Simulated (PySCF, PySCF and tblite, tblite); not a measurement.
# C₈H₁₀FP: a path driven as rotation about a bond, and NMR exchange

How fast is rotation about a bond in C₈H₁₀FP (`C=[P@]1(C#CC)CC=C(F)C1`), and when do the exchanging lines merge?

Programs: PySCF 2.14.0 with density-fitted response routines of our own, and tblite 0.8.0. All values are computed, except where a source is named. Atoms count from 0 throughout.

### 1 The starting structure

20 atoms, charge 0, multiplicity 1; geometry from: force field or distance geometry start.

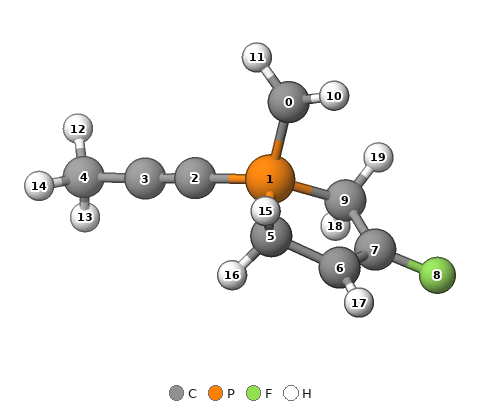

The starting geometry (carbon grey, phosphorus orange, fluorine green, hydrogen white), atoms numbered.

### 2 GFN2-xTB relaxation, start minimum

What the job is given:

```
{"job": {"xc": "GFN2-xTB", "basis": "xTB", "kind": "relax"}, "charge": 0, "multiplicity": 1}
C     -0.793500    -0.507000     1.997400
P     -0.316400    -0.005900     0.400100
C      1.233200    -0.692600    -0.122800
C      2.269300    -1.144700    -0.499100
C      3.543600    -1.719200    -0.926400
C     -0.400100     1.751300     0.484900
C     -1.715900     2.022400    -0.174400
C     -2.349800     0.968800    -0.690700
F     -3.540900     1.118400    -1.304900
C     -1.721400    -0.386900    -0.582900
H     -1.742900    -0.150900     2.449900
H     -0.186300    -1.192600     2.596900
H      3.661800    -2.738100    -0.552700
H      3.603700    -1.744800    -2.029000
H      4.380900    -1.111200    -0.564000
H     -0.380800     2.142700     1.521100
H      0.406300     2.232400    -0.082200
H     -2.127200     3.014900    -0.223000
H     -1.436700    -0.738300    -1.576500
H     -2.391900    -1.108000    -0.124600
```

Command:

```
> OMP_NUM_THREADS=1 python ens_run.py task.json out
```

This one command runs the whole study; its stages follow in the order run.

Output:

```text
step      E/eV     max force
  0    -796.98765    6.957
  1    -797.47720    5.481
  2    -797.60547    4.392
  3    -797.77977    1.240
  4    -797.82676    0.746
  5    -797.91528    0.812
  6    -797.94260    0.431
  7    -797.96126    0.502
  8    -797.97970    0.471
  9    -797.99828    0.417
 10    -798.01307    0.283
 11    -798.02150    0.295
 12    -798.03168    0.346
 13    -798.04682    0.366
 14    -798.06556    0.352
 15    -798.08621    0.386
 16    -798.10964    0.362
 17    -798.13515    0.464
 18    -798.16047    0.490
 19    -798.18436    0.354
 20    -798.20152    0.363
 21    -798.21311    0.398
 22    -798.22542    0.430
 23    -798.23565    0.397
 24    -798.25089    0.311
 25    -798.26112    0.212
 26    -798.26562    0.163
 27    -798.26858    0.184
 28    -798.27325    0.209
 29    -798.27784    0.230
 30    -798.28286    0.237
 31    -798.28676    0.164
 32    -798.29024    0.168
 33    -798.29501    0.233
 34    -798.30278    0.289
 35    -798.31029    0.519
 36    -798.31770    0.228
 37    -798.32282    0.176
 38    -798.32548    0.201
 39    -798.32804    0.176
 40    -798.33421    0.121
 41    -798.33654    0.108
 42    -798.33858    0.086
 43    -798.33944    0.057
 44    -798.33993    0.055
 45    -798.34021    0.037
 46    -798.34046    0.039
 47    -798.34074    0.038
 48    -798.34103    0.042
 49    -798.34135    0.056
 50    -798.34167    0.049
 51    -798.34192    0.030
 52    -798.34209    0.026
 53    -798.34224    0.038
 54    -798.34242    0.046
 55    -798.34260    0.035
 56    -798.34276    0.024
 57    -798.34290    0.026
 58    -798.34306    0.035
 59    -798.34322    0.034
 60    -798.34333    0.023
 61    -798.34339    0.015
 62    -798.34343    0.016
 63    -798.34347    0.022
 64    -798.34350    0.018
 65    -798.34353    0.025
 66    -798.34355    0.053
 67    -798.34359    0.014
 68    -798.34364    0.031
 69    -798.34367    0.032
 70    -798.34371    0.020
 71    -798.34375    0.017
 72    -798.34379    0.028
 73    -798.34386    0.036
 74    -798.34393    0.029
 75    -798.34401    0.021
 76    -798.34409    0.021
 77    -798.34416    0.029
 78    -798.34424    0.027
 79    -798.34432    0.022
 80    -798.34439    0.020
 81    -798.34446    0.028
 82    -798.34453    0.025
 83    -798.34460    0.026
 84    -798.34466    0.021
 85    -798.34470    0.016
 86    -798.34473    0.013
 87    -798.34475    0.013
 88    -798.34476    0.013
 89    -798.34478    0.016
 90    -798.34480    0.013
 91    -798.34481    0.011
 92    -798.34482    0.010
 93    -798.34483    0.009
 94    -798.34483    0.008
 95    -798.34484    0.004
 96    -798.34484    0.004
 97    -798.34484    0.005
 98    -798.34484    0.004
 99    -798.34485    0.003
```

Relaxing gained 1.357 eV and moved the atoms by 0.28 Å on average (rms).

### 3 Relaxed scan, rotation

What the job is given:

```
{"job": {"xc": "GFN2-xTB", "basis": "xTB", "coordinate": [["t", [2, 1, 0, 10], 0.16666666666666666], ["t", [2, 1, 0, 11], 0.16666666666666666], ["t", [5, 1, 0, 10], 0.16666666666666666], ["t", [5, 1, 0, 11], 0.16666666666666666], ["t", [9, 1, 0, 10], 0.16666666666666666], ["t", [9, 1, 0, 11], 0.16666666666666666]], "kind": "drive"}, "charge": 0, "multiplicity": 1}
C     -0.448874    -0.447264     2.353100
P     -0.398667    -0.085971     0.698805
C      1.083264    -0.708888     0.001389
C      2.129760    -1.143213    -0.411342
C      3.373152    -1.659330    -0.928015
C     -0.437881     1.744247     0.457581
C     -1.744460     2.009702    -0.216623
C     -2.307655     0.960096    -0.795837
F     -3.499709     1.024731    -1.426464
C     -1.620082    -0.357201    -0.753825
H     -1.308912     0.008530     2.837029
H     -0.368118    -1.510817     2.554812
H      3.517248    -2.683077    -0.584093
H      3.361148    -1.647923    -2.017682
H      4.202314    -1.047360    -0.574017
H     -0.354700     2.234814     1.430667
H      0.410023     2.062963    -0.158412
H     -2.183623     2.993488    -0.212437
H     -1.087005    -0.561921    -1.685683
H     -2.322371    -1.174924    -0.571990
```

Output:

```text
point  coordinate     E/eV
  0     16.100     -798.31671
  1     30.800     -798.24846
  2     46.100     -798.17533
  3     61.900     -798.16737
  4     77.300     -798.23670
  5     92.300     -798.32634
  6    107.000     -798.39495
  7    121.500     -798.41697
  8    136.000     -798.38463
  9    150.800     -798.31276
 10    165.800     -798.22272
 11    181.400     -798.17041
```

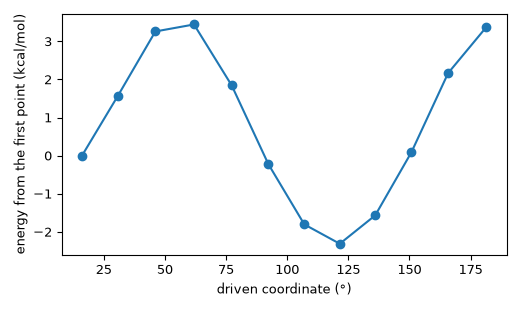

Energy along the scan.

### 4 Nudged elastic band, leg 1

Changed since step 3:

```diff
@@ -1,2 +1,2 @@
-{"job": {"xc": "GFN2-xTB", "basis": "xTB", "coordinate": [["t", [2, 1, 0, 10], 0.16666666666666666], ["t", [2, 1, 0, 11], 0.16666666666666666], ["t", [5, 1, 0, 10], 0.16666666666666666], ["t", [5, 1, 0, 11], 0.16666666666666666], ["t", [9, 1, 0, 10], 0.16666666666666666], ["t", [9, 1, 0, 11], 0.16666666666666666]], "kind": "drive"}, "charge": 0, "multiplicity": 1}
+{"job": {"xc": "GFN2-xTB", "basis": "xTB", "kind": "neb"}, "charge": 0, "multiplicity": 1}
 C     -0.448874    -0.447264     2.353100
```

Output:

```text
image   E - E0 / eV
  0       0.0000
  1       0.1021
  2       0.1857
  3       0.0235
  4      -0.0706
  5      -0.0815
  6      -0.0852
```

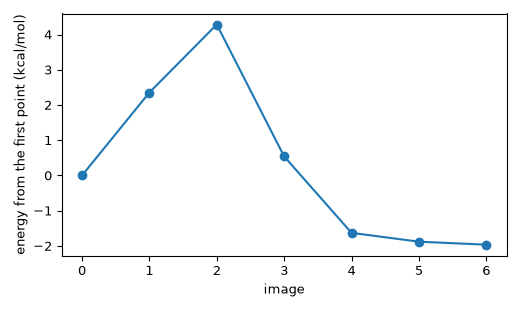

Energy along the band.

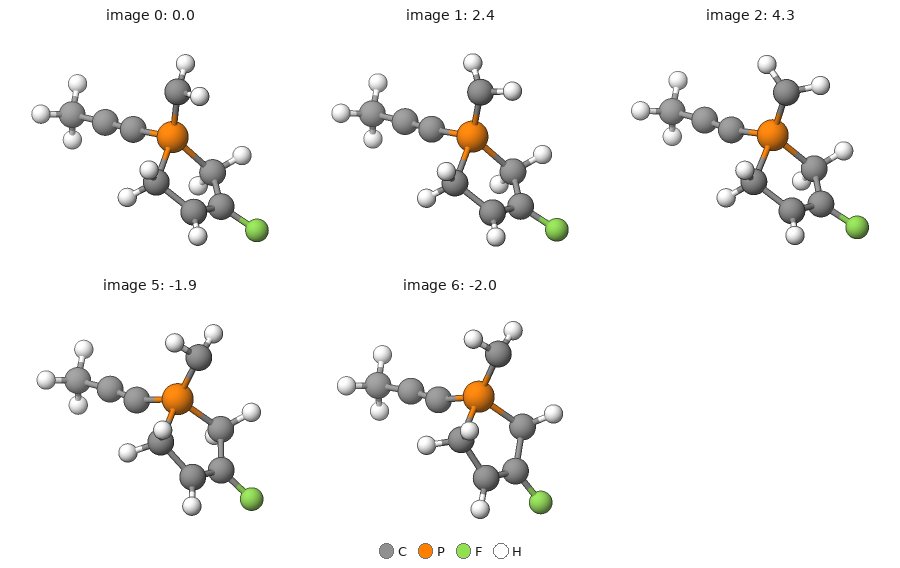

Images along the band, with energies in kcal/mol.

### 5 Saddle search, leg 1

What the job is given:

```
{"job": {"xc": "GFN2-xTB", "basis": "xTB", "kind": "saddle"}, "charge": 0, "multiplicity": 1}
C     -0.724612    -0.447656     2.304781
P     -0.396786    -0.080607     0.678241
C      1.117013    -0.609757    -0.037671
C      2.147514    -1.124303    -0.399401
C      3.380447    -1.673340    -0.904789
C     -0.361380     1.777072     0.383272
C     -1.693537     2.064368    -0.226391
C     -2.313494     1.011574    -0.735530
F     -3.519630     1.079590    -1.338372
C     -1.674239    -0.332648    -0.650340
H     -1.687562    -0.924494     2.443824
H      0.084918    -1.004177     2.763009
H      3.503451    -2.696188    -0.551147
H      3.370327    -1.672301    -1.994297
H      4.220732    -1.074031    -0.556975
H     -0.227107     2.297622     1.335875
H      0.452124     2.068203    -0.288567
H     -2.104048     3.060594    -0.243859
H     -1.181226    -0.604976    -1.588406
H     -2.392903    -1.114545    -0.393256
```

Output:

```text
step      E/eV     max force
  0    -798.15910   0.0490
  1    -798.16167   0.0987
  2    -798.15984   0.0353
  3    -798.16162   0.0387
  4    -798.16216   0.0491
  5    -798.16224   0.0191
  6    -798.16225   0.0095
  7    -798.16225   0.0010
lowest wavenumbers (cm-1): -300.2 13.3 33.3 67.4 88.7 188.8
```

Point group C1; 1 imaginary mode, 300i cm⁻¹, carried by H10, H11, C0. Steps downhill from it reached both ends.

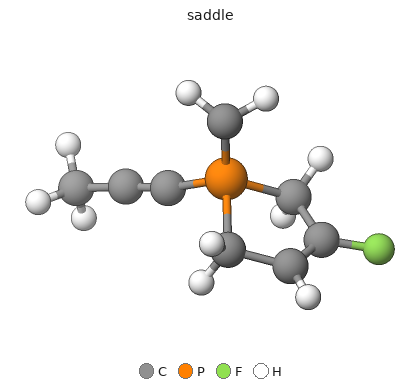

The saddle point.

### 6 Shieldings, start: B3LYP/pcSseg-1

What the job is given:

```
{"job": {"kind": "nmr", "xc": "B3LYP", "basis": "pcSseg-1", "pop": false}, "charge": 0, "multiplicity": 1}
C     -0.448874    -0.447264     2.353100
P     -0.398667    -0.085971     0.698805
C      1.083264    -0.708888     0.001389
C      2.129760    -1.143213    -0.411342
C      3.373152    -1.659330    -0.928015
C     -0.437881     1.744247     0.457581
C     -1.744460     2.009702    -0.216623
C     -2.307655     0.960096    -0.795837
F     -3.499709     1.024731    -1.426464
C     -1.620082    -0.357201    -0.753825
H     -1.308912     0.008530     2.837029
H     -0.368118    -1.510817     2.554812
H      3.517248    -2.683077    -0.584093
H      3.361148    -1.647923    -2.017682
H      4.202314    -1.047360    -0.574017
H     -0.354700     2.234814     1.430667
H      0.410023     2.062963    -0.158412
H     -2.183623     2.993488    -0.212437
H     -1.087005    -0.561921    -1.685683
H     -2.322371    -1.174924    -0.571990
```

Output:

```text
coarse grid: 17600 points
cycle   1  E = -751.6677539337  dE =  1.563e+00  |g| = 7.857e-01  |ddm| = 4.599e+00
cycle   2  E = -751.4895571038  dE =  1.782e-01  |g| = 1.130e+00  |ddm| = 2.288e+00
cycle   3  E = -751.7927418470  dE = -3.032e-01  |g| = 2.501e-01  |ddm| = 1.737e+00
cycle   4  E = -751.8104391127  dE = -1.770e-02  |g| = 4.592e-02  |ddm| = 3.810e-01
cycle   5  E = -751.8108165886  dE = -3.775e-04  |g| = 2.131e-02  |ddm| = 5.694e-02
cycle   6  E = -751.8109002939  dE = -8.371e-05  |g| = 7.313e-03  |ddm| = 2.543e-02
cycle   7  E = -751.8109110164  dE = -1.072e-05  |g| = 2.567e-03  |ddm| = 8.948e-03
cycle   8  E = -751.8109125043  dE = -1.488e-06  |g| = 9.037e-04  |ddm| = 2.843e-03
final grid: 166920 points
cycle   9  E = -751.8938623752  dE = -3.936e-05  |g| = 7.960e-03  |ddm| = 3.606e-02
cycle  10  E = -751.8938467235  dE =  1.565e-05  |g| = 1.200e-02  |ddm| = 1.714e-02
cycle  11  E = -751.8938753024  dE = -2.858e-05  |g| = 2.439e-03  |ddm| = 1.119e-02
cycle  12  E = -751.8938766312  dE = -1.329e-06  |g| = 6.139e-04  |ddm| = 2.209e-03
cycle  13  E = -751.8938767124  dE = -8.124e-08  |g| = 1.737e-04  |ddm| = 6.473e-04
cycle  14  E = -751.8938767181  dE = -5.634e-09  |g| = 4.792e-05  |ddm| = 1.723e-04
cycle  15  E = -751.8938767185  dE = -4.459e-10  |g| = 2.171e-05  |ddm| = 6.444e-05
converged SCF energy = -751.8938767185

GIAO shielding tensors (ppm)
atom      isotropic    diamagn.    paramagn.     s11        s22        s33       span
  0 C      170.159     252.288     -82.129    151.624    166.440    192.413     40.789
  1 P      319.128     966.065    -646.937    217.790    309.065    430.528    212.738
  2 C      101.023     268.468    -167.445      5.813     21.802    275.455    269.642
  3 C       75.788     274.240    -198.452    -21.590      3.274    245.681    267.271
  4 C      176.641     254.264     -77.622    167.895    169.055    192.974     25.079
  5 C      140.751     255.810    -115.059    119.057    136.405    166.792     47.736
  6 C       73.552     259.561    -186.009    -17.472     94.653    143.474    160.946
  7 C       11.984     255.576    -243.592    -82.751     47.893     70.810    153.561
  8 F      269.068     471.957    -202.889    164.010    290.599    352.594    188.584
  9 C      135.022     258.774    -123.752    118.223    124.507    162.337     44.114
 10 H       31.210      30.426       0.784     26.184     30.195     37.251     11.068
 11 H       31.506      30.587       0.919     26.442     28.961     39.114     12.672
 12 H       29.644      27.505       2.139     24.623     28.018     36.290     11.667
 13 H       29.685      30.072      -0.386     24.612     28.239     36.206     11.594
 14 H       29.634      28.508       1.127     24.503     28.076     36.324     11.821
 15 H       29.311      32.091      -2.780     26.121     28.043     33.769      7.648
 16 H       28.642      33.266      -4.623     25.082     27.653     33.192      8.110
 17 H       26.453      29.488      -3.035     23.991     26.509     28.857      4.866
 18 H       28.826      33.441      -4.615     25.233     28.503     32.742      7.509
 19 H       29.551      31.185      -1.633     26.688     28.900     33.066      6.379
```

Run time: 48 s. Hardware: 1 thread of Arm Neoverse V1, shared host; peak memory 1.1 GiB.

Key values: HOMO -5.29 eV, LUMO -0.42 eV; dipole 3.28 D.

### 7 Shieldings, saddle of leg 1: B3LYP/pcSseg-1

What the job is given:

```
{"job": {"kind": "nmr", "xc": "B3LYP", "basis": "pcSseg-1", "pop": false}, "charge": 0, "multiplicity": 1}
C     -0.699754    -0.462927     2.263721
P     -0.392805    -0.091304     0.636360
C      1.116226    -0.635606    -0.072411
C      2.169945    -1.124433    -0.402227
C      3.425715    -1.662246    -0.863590
C     -0.342400     1.764940     0.331664
C     -1.700615     2.067249    -0.206233
C     -2.351876     1.022291    -0.692883
F     -3.590941     1.102411    -1.223052
C     -1.717804    -0.325987    -0.653501
H     -1.705870    -0.836892     2.415830
H      0.059690    -1.104462     2.692570
H      3.530674    -2.694737    -0.531006
H      3.470058    -1.632193    -1.952140
H      4.248811    -1.074072    -0.458598
H     -0.145249     2.290548     1.270128
H      0.437529     2.035127    -0.387050
H     -2.104581     3.065763    -0.192437
H     -1.277722    -0.601089    -1.615669
H     -2.429031    -1.102380    -0.359475
```

Output:

```text
coarse grid: 17600 points
cycle   1  E = -751.6553481376  dE =  1.581e+00  |g| = 8.007e-01  |ddm| = 4.612e+00
cycle   2  E = -751.4595441431  dE =  1.958e-01  |g| = 1.159e+00  |ddm| = 2.958e+00
cycle   3  E = -751.7882649941  dE = -3.287e-01  |g| = 2.365e-01  |ddm| = 2.397e+00
cycle   4  E = -751.8042209645  dE = -1.596e-02  |g| = 4.564e-02  |ddm| = 4.069e-01
cycle   5  E = -751.8045182721  dE = -2.973e-04  |g| = 2.758e-02  |ddm| = 6.049e-02
cycle   6  E = -751.8046628682  dE = -1.446e-04  |g| = 1.162e-02  |ddm| = 2.917e-02
cycle   7  E = -751.8046941158  dE = -3.125e-05  |g| = 3.442e-03  |ddm| = 1.219e-02
cycle   8  E = -751.8046967855  dE = -2.670e-06  |g| = 7.265e-04  |ddm| = 4.247e-03
final grid: 166920 points
cycle   9  E = -751.8865481903  dE = -3.815e-05  |g| = 7.749e-03  |ddm| = 3.827e-02
cycle  10  E = -751.8865367001  dE =  1.149e-05  |g| = 1.108e-02  |ddm| = 1.828e-02
cycle  11  E = -751.8865612904  dE = -2.459e-05  |g| = 1.517e-03  |ddm| = 1.141e-02
cycle  12  E = -751.8865617334  dE = -4.430e-07  |g| = 2.731e-04  |ddm| = 1.681e-03
cycle  13  E = -751.8865617408  dE = -7.416e-09  |g| = 2.077e-04  |ddm| = 4.429e-04
cycle  14  E = -751.8865617509  dE = -1.010e-08  |g| = 5.316e-05  |ddm| = 2.095e-04
cycle  15  E = -751.8865617514  dE = -5.489e-10  |g| = 2.375e-05  |ddm| = 6.392e-05
converged SCF energy = -751.8865617514

GIAO shielding tensors (ppm)
atom      isotropic    diamagn.    paramagn.     s11        s22        s33       span
  0 C      186.392     253.573     -67.181    163.289    183.753    212.135     48.846
  1 P      306.373     965.928    -659.556    219.163    296.725    403.230    184.067
  2 C      102.887     268.634    -165.748     10.135     21.562    276.963    266.828
  3 C       69.254     273.874    -204.620    -26.138     -1.026    234.926    261.064
  4 C      176.308     254.713     -78.405    167.543    168.549    192.830     25.287
  5 C      127.141     257.584    -130.443     93.505    122.823    165.095     71.590
  6 C       73.647     259.520    -185.874    -20.164     98.687    142.417    162.581
  7 C       14.496     255.186    -240.690    -77.635     46.430     74.693    152.328
  8 F      271.944     471.356    -199.412    159.482    293.676    362.674    203.193
  9 C      141.353     257.205    -115.852    122.226    138.854    162.979     40.753
 10 H       31.654      30.624       1.030     26.028     30.764     38.169     12.141
 11 H       31.420      31.258       0.163     25.770     29.454     39.037     13.267
 12 H       29.630      27.696       1.934     24.600     28.060     36.230     11.630
 13 H       29.649      30.056      -0.407     24.663     28.079     36.204     11.541
 14 H       29.584      28.667       0.917     24.576     28.057     36.119     11.543
 15 H       29.357      32.431      -3.074     26.383     28.668     33.020      6.636
 16 H       28.760      33.939      -5.179     25.775     28.011     32.495      6.719
 17 H       26.543      29.353      -2.809     23.734     26.300     29.597      5.863
 18 H       28.613      32.561      -3.948     25.104     27.825     32.911      7.808
 19 H       29.409      30.926      -1.517     26.539     28.320     33.369      6.830
```

Wall time 49 s (1 thread of Arm Neoverse V1, shared host); peak memory 0.97 GiB.

In short: HOMO -4.93 eV, LUMO -0.51 eV; dipole 4.47 D.

### 8 Shieldings, end: B3LYP/pcSseg-1

What the job is given:

```
{"job": {"kind": "nmr", "xc": "B3LYP", "basis": "pcSseg-1", "pop": false}, "charge": 0, "multiplicity": 1}
C     -0.937505    -0.598028     2.374591
P     -0.451017    -0.110437     0.817552
C      0.984568    -0.547091    -0.157610
C      2.025554    -1.027265    -0.543218
C      3.247622    -1.526478    -1.127127
C     -0.433840     1.724700     0.672850
C     -1.332878     2.002576    -0.491886
C     -1.976682     0.962278    -0.991730
F     -2.829489     1.060718    -2.031082
C     -1.792510    -0.401033    -0.403620
H     -1.093329    -1.675123     2.418909
H     -0.218803    -0.276891     3.127358
H      3.415185    -2.555617    -0.809402
H      3.186293    -1.495896    -2.214995
H      4.089221    -0.915167    -0.801933
H     -0.830182     2.158312     1.596049
H      0.574800     2.113524     0.506888
H     -1.440789     3.004304    -0.874758
H     -1.524986    -1.132966    -1.170660
H     -2.697390    -0.736979     0.111214
```

Output:

```text
coarse grid: 17600 points
cycle   1  E = -751.6717223542  dE =  1.571e+00  |g| = 7.789e-01  |ddm| = 4.578e+00
cycle   2  E = -751.5339990168  dE =  1.377e-01  |g| = 1.068e+00  |ddm| = 3.015e+00
cycle   3  E = -751.7993666639  dE = -2.654e-01  |g| = 2.060e-01  |ddm| = 2.193e+00
cycle   4  E = -751.8113153772  dE = -1.195e-02  |g| = 4.618e-02  |ddm| = 4.222e-01
cycle   5  E = -751.8116107995  dE = -2.954e-04  |g| = 3.183e-02  |ddm| = 7.930e-02
cycle   6  E = -751.8118313511  dE = -2.206e-04  |g| = 9.039e-03  |ddm| = 3.179e-02
cycle   7  E = -751.8118491972  dE = -1.785e-05  |g| = 3.259e-03  |ddm| = 1.085e-02
cycle   8  E = -751.8118514851  dE = -2.288e-06  |g| = 5.043e-04  |ddm| = 4.284e-03
final grid: 166920 points
cycle   9  E = -751.8949564499  dE = -3.942e-05  |g| = 7.901e-03  |ddm| = 5.184e-02
cycle  10  E = -751.8949436527  dE =  1.280e-05  |g| = 1.155e-02  |ddm| = 2.125e-02
cycle  11  E = -751.8949698141  dE = -2.616e-05  |g| = 1.423e-03  |ddm| = 1.501e-02
cycle  12  E = -751.8949702052  dE = -3.911e-07  |g| = 2.625e-04  |ddm| = 1.729e-03
cycle  13  E = -751.8949702128  dE = -7.628e-09  |g| = 1.867e-04  |ddm| = 5.303e-04
cycle  14  E = -751.8949702210  dE = -8.204e-09  |g| = 4.890e-05  |ddm| = 1.981e-04
cycle  15  E = -751.8949702214  dE = -3.902e-10  |g| = 2.724e-05  |ddm| = 9.348e-05
converged SCF energy = -751.8949702214

GIAO shielding tensors (ppm)
atom      isotropic    diamagn.    paramagn.     s11        s22        s33       span
  0 C      164.833     254.925     -90.093    149.060    171.541    173.897     24.837
  1 P      316.643     965.266    -648.623    221.756    257.183    470.990    249.235
  2 C       94.479     277.107    -182.628      1.376      3.044    279.016    277.640
  3 C       70.397     271.433    -201.035     -8.850     -2.674    222.715    231.565
  4 C      176.117     254.846     -78.729    167.536    168.665    192.151     24.615
  5 C      142.355     255.746    -113.390    119.289    141.612    166.165     46.876
  6 C       73.237     256.378    -183.141    -18.957    100.662    138.007    156.964
  7 C       10.881     252.293    -241.412    -82.446     43.485     71.605    154.051
  8 F      275.050     472.889    -197.839    168.370    289.492    367.288    198.918
  9 C      138.648     258.085    -119.436    119.996    132.807    163.142     43.146
 10 H       31.056      31.055       0.000     26.569     28.852     37.747     11.178
 11 H       31.122      31.061       0.062     26.679     29.029     37.658     10.980
 12 H       29.689      28.132       1.557     24.793     28.133     36.140     11.347
 13 H       29.681      30.620      -0.939     24.552     28.256     36.233     11.681
 14 H       29.706      29.206       0.500     24.743     28.165     36.211     11.468
 15 H       29.177      30.837      -1.660     25.791     27.443     34.297      8.506
 16 H       29.045      32.834      -3.789     25.991     27.506     33.638      7.647
 17 H       26.525      29.290      -2.765     23.808     26.319     29.447      5.639
 18 H       28.912      32.449      -3.537     25.890     27.951     32.894      7.004
 19 H       28.944      30.083      -1.138     25.660     27.628     33.545      7.885
```

Wall time 52 s (1 thread of Arm Neoverse V1, shared host); peak memory 1.1 GiB.

Key values: HOMO -5.36 eV, LUMO -0.36 eV; dipole 3.58 D.

(Part 1 of 2 ends here.)
